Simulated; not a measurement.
# Photoemission of amorphous ZrO2, part 3 of 7

Aim: make a small model of amorphous ZrO2 and see how disorder spreads its core levels and valence spectrum.

DFT, PBEsol, plane-wave PAW, default files, scalar-relativistic.

So far. Step 3 (Dynamics at 3500 K): Beyond half the shortest lattice vector, 4.1 Å, g(r) counts periodic images.

## Step 4: Dynamics at 1925 K

A short run with the thermostat set to 1925 K, starting from rest and too brief to equilibrate, lets it settle further; the cutoff and mesh are cut down, since only a plausible structure is wanted.

The input, input.yaml:

```yaml
crystal:
  lattice:
    - [8.1976756588, 0.0, 0.0]
    - [0.0, 8.1976756588, 0.0]
    - [0.0, 0.0, 8.1976756588]
  atoms:
    - { symbol: Zr, position: [0.3810352221, 0.247937489, 0.5365402646] }
    - { symbol: Zr, position: [0.3358126548, 0.9037151929, 0.5686733349] }
    - { symbol: Zr, position: [0.9824895847, 0.4454851296, 0.9340920281] }
    - { symbol: Zr, position: [0.6584768417, 0.8702488069, 0.9330585239] }
    - { symbol: Zr, position: [0.9045236906, 0.7336088312, 0.5894061872] }
    - { symbol: Zr, position: [0.6423206941, 0.9045709372, 0.3240971728] }
    - { symbol: Zr, position: [0.4972473941, 0.540511253, 0.7632770238] }
    - { symbol: Zr, position: [0.8121394763, 0.4223464581, 0.3840914889] }
    - { symbol: Zr, position: [0.3368219976, 0.1646514185, 0.9759926581] }
    - { symbol: Zr, position: [0.7876494957, 0.1676471448, 0.6076964991] }
    - { symbol: Zr, position: [0.1004142939, 0.8370743726, -0.1334784825] }
    - { symbol: Zr, position: [0.3881549022, 0.6067378991, 0.1861765605] }
    - { symbol: Zr, position: [0.9403322275, 0.7483909545, 0.1780780016] }
    - { symbol: Zr, position: [0.0469664648, 0.0705643372, 0.2644056763] }
    - { symbol: O, position: [0.1401437544, 0.7752921821, 0.5574069366] }
    - { symbol: O, position: [0.4277997267, 0.4073967159, 0.9830464787] }
    - { symbol: O, position: [0.157557669, 0.6316386588, 0.1994819625] }
    - { symbol: O, position: [0.8674455989, -0.0252833189, 0.0847672711] }
    - { symbol: O, position: [0.1280540634, 0.5990685221, 0.8953713519] }
    - { symbol: O, position: [0.6371634609, 0.4106738038, 0.6300431085] }
    - { symbol: O, position: [0.165378178, 0.2308253319, 1.1182870467] }
    - { symbol: O, position: [1.1570281898, -0.1052486598, 0.1019345096] }
    - { symbol: O, position: [0.5238029501, 0.0823731638, 0.1135325288] }
    - { symbol: O, position: [0.3427833543, 0.8033767025, 0.79733544] }
    - { symbol: O, position: [0.7836723674, 0.1920338385, 0.3200526222] }
    - { symbol: O, position: [0.8867177194, 0.9338631173, 0.7647858169] }
    - { symbol: O, position: [0.3024296252, 0.4175583878, 0.6656177234] }
    - { symbol: O, position: [0.9550495196, 0.5011227685, 0.5548153571] }
    - { symbol: O, position: [0.5584622603, 1.0419908509, 0.5213974441] }
    - { symbol: O, position: [0.172909761, 0.0608110932, 0.7958399816] }
    - { symbol: O, position: [0.7749858722, 0.6840602042, 0.3587517549] }
    - { symbol: O, position: [0.5303040268, 0.7305769178, 1.060189706] }
    - { symbol: O, position: [-0.0967042344, 0.9341801694, 0.3961797398] }
    - { symbol: O, position: [-0.1844576082, 0.3229695893, 0.8027743673] }
    - { symbol: O, position: [1.004132576, 0.2486058243, 0.4961598219] }
    - { symbol: O, position: [0.4841279181, 0.715629661, 0.3724237843] }
    - { symbol: O, position: [0.2728868588, 0.0383293403, 0.396072563] }
    - { symbol: O, position: [0.5128074925, 0.2054905563, 0.7892957345] }
    - { symbol: O, position: [0.3992981149, 0.3938523807, 0.3383031645] }
    - { symbol: O, position: [0.8649440338, 0.6900872733, -0.0674259921] }
    - { symbol: O, position: [0.8941534411, 0.4803842383, 0.1548522093] }
    - { symbol: O, position: [0.5925282468, 0.8119867928, 0.7059480455] }
kpoints:
  mp_grid: { grid: [1, 1, 1] }
scf:
  occupations: { method: fermi_dirac, width: 0.1 }
  n_extra_bands: 27
hamiltonian:
  xc: pbesol
  pseudopotentials: { kind: paw }
output:
  forces: true
basis:
  ecutwfc: 320
md:
  timestep: 1.5
  n_steps: 120
  ensemble: nvt_langevin
  temperature: 1925
  seed: 2
```

Run with:

```
$ dft run input.yaml --threads 8 --pin off --max-ram 40960MiB --backend cuda --events-out ev --progress --plain --runs-dir out
```

Numbers of over 12 decimals in the logs are rounded to 6 here.

The program printed:

```text
[...]
Crystal: 42 atoms, lattice volume = 550.899 Å³
Basis set: ecut = 320 eV, 7123 PW (Γ), exchange–correlation on 96×96×96 points (8 copies of the dense FFT grid, shifted against one another)
Bands: 195, of which v1, the nominal top of the filled ones, is band 168 counted from 1 (167 counted from 0)
Symmetry: 1 space group operations
k-points: 1
[...]
SCF iter   1: F=—  HF=-73540.144933 eV  |F-HF|=—  |Δ(HF+E_count)|=         —  Δρ=2.53e-2  dr2=2.29e0  ethr=1.77e-3  ⟨swp⟩=5.0  Hψ=742  notcnv=0
[...]
SCF iter   2: F=—  HF=-73539.739284 eV  |F-HF|=—  |Δ(HF+E_count)|=   4.06e-1  Δρ=9.41e-3  dr2=4.90e-1  ethr=6.80e-4  ⟨swp⟩=2.0  Hψ=361  notcnv=0  defer=3
[...]
SCF iter  12: F=-73539.683627 eV  HF=-73539.683627 eV  |F-HF|=1.27e-8  |Δ(HF+E_count)|=   7.37e-8  Δρ=2.07e-6  dr2=3.23e-8  ethr=1.25e-11  ⟨swp⟩=3.0  Hψ=686  notcnv=0
SCF 1 converged in 12 iterations: F = -73539.683627 eV  dr2 = 3.23e-8
[...]
md step     0: t =     0.00 fs  T =     0.0 K  F+E_penalty+E_count = -73539.68362731 eV  E_kin = 0.000000 eV  (12 SCF iters)
[...]
SCF 2 converged in 8 iterations: F = -73539.876782 eV  dr2 = 9.48e-9
md step     1: t =     1.50 fs  T =   102.3 K  F+E_penalty+E_count = -73539.87678159 eV  E_kin = 0.555314 eV  (8 SCF iters)
[...]
md step     3: t =     4.50 fs  T =   441.4 K  F+E_penalty+E_count = -73541.18480056 eV  E_kin = 2.396055 eV  (10 SCF iters)
[... from here on, the SCF cycles and remarks between the steps are left out ...]
md step     5: t =     7.50 fs  T =   840.4 K  F+E_penalty+E_count = -73543.20011424 eV  E_kin = 4.562476 eV  (8 SCF iters)
md step     7: t =    10.50 fs  T =  1315.9 K  F+E_penalty+E_count = -73545.45328793 eV  E_kin = 7.143821 eV  (7 SCF iters)
md step     9: t =    13.50 fs  T =  1880.0 K  F+E_penalty+E_count = -73547.46995160 eV  E_kin = 10.206240 eV  (8 SCF iters)
md step    11: t =    16.50 fs  T =  2227.9 K  F+E_penalty+E_count = -73548.94186290 eV  E_kin = 12.095186 eV  (7 SCF iters)
md step    13: t =    19.50 fs  T =  2543.0 K  F+E_penalty+E_count = -73549.85400230 eV  E_kin = 13.806001 eV  (7 SCF iters)
md step    15: t =    22.50 fs  T =  2514.2 K  F+E_penalty+E_count = -73550.12936820 eV  E_kin = 13.649593 eV  (7 SCF iters)
md step    17: t =    25.50 fs  T =  2455.8 K  F+E_penalty+E_count = -73550.11386454 eV  E_kin = 13.332578 eV  (7 SCF iters)
md step    19: t =    28.50 fs  T =  2261.1 K  F+E_penalty+E_count = -73550.00978442 eV  E_kin = 12.275558 eV  (7 SCF iters)
md step    21: t =    31.50 fs  T =  2160.5 K  F+E_penalty+E_count = -73549.63631395 eV  E_kin = 11.728950 eV  (7 SCF iters)
md step    23: t =    34.50 fs  T =  2216.3 K  F+E_penalty+E_count = -73549.16563897 eV  E_kin = 12.032304 eV  (8 SCF iters)
md step    25: t =    37.50 fs  T =  2091.8 K  F+E_penalty+E_count = -73548.66939382 eV  E_kin = 11.356375 eV  (8 SCF iters)
md step    27: t =    40.50 fs  T =  2000.7 K  F+E_penalty+E_count = -73548.54658578 eV  E_kin = 10.861431 eV  (8 SCF iters)
md step    29: t =    43.50 fs  T =  2077.6 K  F+E_penalty+E_count = -73548.78343293 eV  E_kin = 11.279009 eV  (8 SCF iters)
md step    31: t =    46.50 fs  T =  2157.7 K  F+E_penalty+E_count = -73549.17669381 eV  E_kin = 11.714102 eV  (7 SCF iters)
md step    33: t =    49.50 fs  T =  2064.1 K  F+E_penalty+E_count = -73549.15434204 eV  E_kin = 11.205653 eV  (7 SCF iters)
md step    35: t =    52.50 fs  T =  2008.5 K  F+E_penalty+E_count = -73548.70864838 eV  E_kin = 10.903974 eV  (8 SCF iters)
md step    36: t =    54.00 fs  T =  1945.0 K  F+E_penalty+E_count = -73548.36066068 eV  E_kin = 10.559153 eV  (8 SCF iters)
md step    37: t =    55.50 fs  T =  1877.7 K  F+E_penalty+E_count = -73547.97824085 eV  E_kin = 10.193989 eV  (7 SCF iters)
md step    38: t =    57.00 fs  T =  1882.4 K  F+E_penalty+E_count = -73547.64246484 eV  E_kin = 10.219587 eV  (8 SCF iters)
md step    39: t =    58.50 fs  T =  1786.9 K  F+E_penalty+E_count = -73547.39576102 eV  E_kin = 9.700684 eV  (7 SCF iters)
md step    40: t =    60.00 fs  T =  1749.3 K  F+E_penalty+E_count = -73547.28685015 eV  E_kin = 9.496700 eV  (9 SCF iters)
md step    41: t =    61.50 fs  T =  1835.2 K  F+E_penalty+E_count = -73547.34920568 eV  E_kin = 9.963331 eV  (7 SCF iters)
md step    42: t =    63.00 fs  T =  1793.1 K  F+E_penalty+E_count = -73547.54548282 eV  E_kin = 9.734866 eV  (8 SCF iters)
md step    43: t =    64.50 fs  T =  1907.6 K  F+E_penalty+E_count = -73547.83112606 eV  E_kin = 10.356237 eV  (7 SCF iters)
md step    44: t =    66.00 fs  T =  1912.3 K  F+E_penalty+E_count = -73548.12888703 eV  E_kin = 10.381863 eV  (7 SCF iters)
md step    45: t =    67.50 fs  T =  1935.3 K  F+E_penalty+E_count = -73548.35845527 eV  E_kin = 10.506648 eV  (8 SCF iters)
md step    46: t =    69.00 fs  T =  1913.4 K  F+E_penalty+E_count = -73548.48397977 eV  E_kin = 10.387807 eV  (7 SCF iters)
md step    47: t =    70.50 fs  T =  1971.0 K  F+E_penalty+E_count = -73548.50695045 eV  E_kin = 10.700157 eV  (8 SCF iters)
md step    48: t =    72.00 fs  T =  1954.6 K  F+E_penalty+E_count = -73548.37081268 eV  E_kin = 10.611261 eV  (7 SCF iters)
md step    49: t =    73.50 fs  T =  1907.7 K  F+E_penalty+E_count = -73548.05564755 eV  E_kin = 10.356602 eV  (7 SCF iters)
md step    50: t =    75.00 fs  T =  1806.4 K  F+E_penalty+E_count = -73547.68199285 eV  E_kin = 9.806916 eV  (10 SCF iters)
md step    51: t =    76.50 fs  T =  1740.2 K  F+E_penalty+E_count = -73547.37649863 eV  E_kin = 9.447392 eV  (8 SCF iters)
md step    52: t =    78.00 fs  T =  1810.6 K  F+E_penalty+E_count = -73547.21386998 eV  E_kin = 9.829778 eV  (7 SCF iters)
md step    53: t =    79.50 fs  T =  1819.5 K  F+E_penalty+E_count = -73547.21817202 eV  E_kin = 9.878151 eV  (8 SCF iters)
[...]
SCF iter   1: F=—  HF=-73547.451991 eV  |F-HF|=—  |Δ(HF+E_count)|=         —  Δρ=5.45e-4  dr2=9.82e-4  ethr=3.32e-6  ⟨swp⟩=3.0  Hψ=599  notcnv=0  defer=1
[...]
SCF iter   2: F=—  HF=-73547.451758 eV  |F-HF|=—  |Δ(HF+E_count)|=   2.33e-4  Δρ=2.71e-4  dr2=2.02e-4  ethr=2.92e-7  ⟨swp⟩=2.0  Hψ=303  notcnv=0  defer=1
[...]
SCF iter   7: F=-73547.452743 eV  HF=-73547.452743 eV  |F-HF|=1.28e-8  |Δ(HF+E_count)|=   4.43e-8  Δρ=2.60e-6  dr2=4.06e-8  ethr=1.25e-11  ⟨swp⟩=4.0  Hψ=620  notcnv=0
SCF 55 converged in 7 iterations: F = -73547.452743 eV  dr2 = 4.06e-8
md step    54: t =    81.00 fs  T =  1862.4 K  F+E_penalty+E_count = -73547.45274262 eV  E_kin = 10.110896 eV  (7 SCF iters)
[...]
SCF i
```

Wall time 21 s (1 × NVIDIA GB200 with 8 threads of Arm Neoverse V2, shared host); peak memory 1 GiB.

The trajectory, sampled:

```csv
time (fs),T (K),potential (meV/atom)
0.0,0,0.0
12.0,1596,-162.5
24.0,2562,-248.9
36.0,2263,-219.4
48.0,2106,-227.3
60.0,1749,-181.0
72.0,1955,-206.8
84.0,1924,-209.2
96.0,2317,-237.3
108.0,2123,-215.6
120.0,1981,-225.3
132.0,2088,-212.6
144.0,2053,-233.2
156.0,2029,-211.0
168.0,1934,-216.5
180.0,1971,-234.5
```

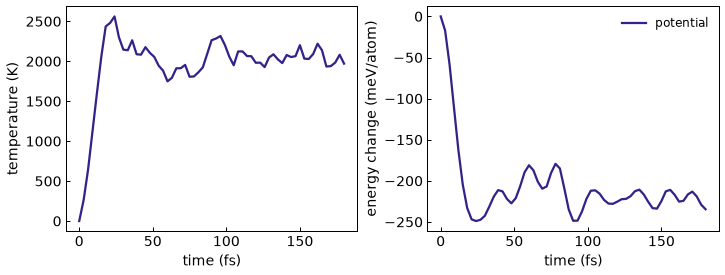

Temperature and energies against time.

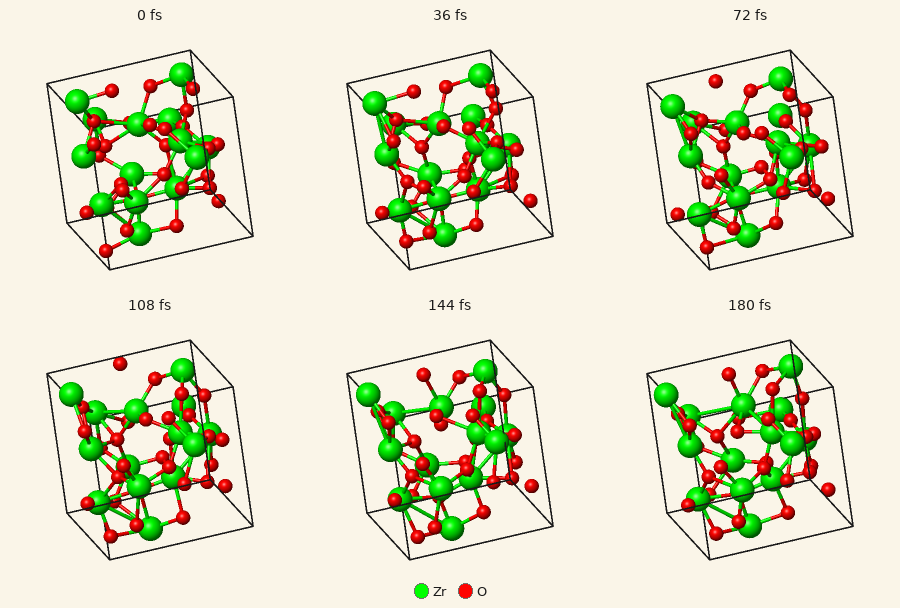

6 frames of the run. Bonds to atoms that aren't drawn are left out.

Mean square displacement at the end: Zr 0.26 Å², O 0.57 Å².

The pair distribution g(r) has structure finer than the step of the table below, so its rows give means over 0.25 Å, whole bins alone (the curve runs from 0.0359 to 5.70 Å). Peaks (Å: height): O–O 2.618: 2.33, 3.192: 1.76, 4.411: 1.09, 4.698: 1.06, 5.200: 1.41, 5.559: 1.30; O–Zr 1.973: 4.61, 4.411: 1.82, 4.698: 1.79; Zr–Zr 3.049: 1.43, 3.335: 2.17, 3.551: 2.60, 3.838: 2.70, 3.981: 1.87, 4.411: 1.20, 5.559: 1.56.

From the last frames. The pair distribution g(r) by r; means over each step:

```csv
r (Å),O–O,O–Zr,Zr–Zr
1.50,0,0,0
1.75,0,0.676,0
2.00,0,3.77,0
2.25,0.228,2.55,0
2.50,1.72,1.18,0.00296
2.75,1.79,0.509,0.259
3.00,1.45,0.279,0.932
3.25,1.39,0.337,1.69
3.50,0.912,0.616,1.87
3.75,0.739,0.661,1.95
4.00,0.886,0.892,1.29
4.25,0.902,1.28,0.848
4.50,0.869,1.47,0.721
4.75,0.901,1.44,0.742
5.00,0.868,1.12,0.770
5.25,1.19,1.13,0.670
5.50,1.08,0.885,0.856
```

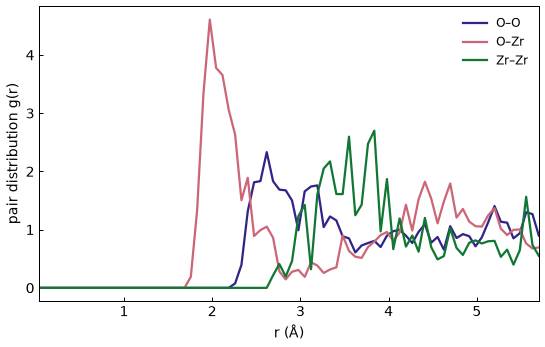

Pair distribution g(r) against r.

Beyond half the shortest lattice vector, 4.1 Å, g(r) counts periodic images.

Numbers from this step:

* free energy: -73549.5327 eV
* energy at zero smearing: -73549.5325 eV
* gap by band count: 1.986 eV

[end of part 3 of 7]

[Logs are printed without paths, hosts, clocks, repeated set-up lines and the standing remarks that a program may print on its own settings, such as how far it seeks lower states.]

[Hosts, paths, dates, database ids (printed as entryN), source tags and the programs' standing remarks are cut or masked in the printed files.]

[Maps of the electrostatic potential energy from the program leave out the sawtooth potential of an applied field or a dipole correction, so their vacuum need not be flat; work functions include it.]
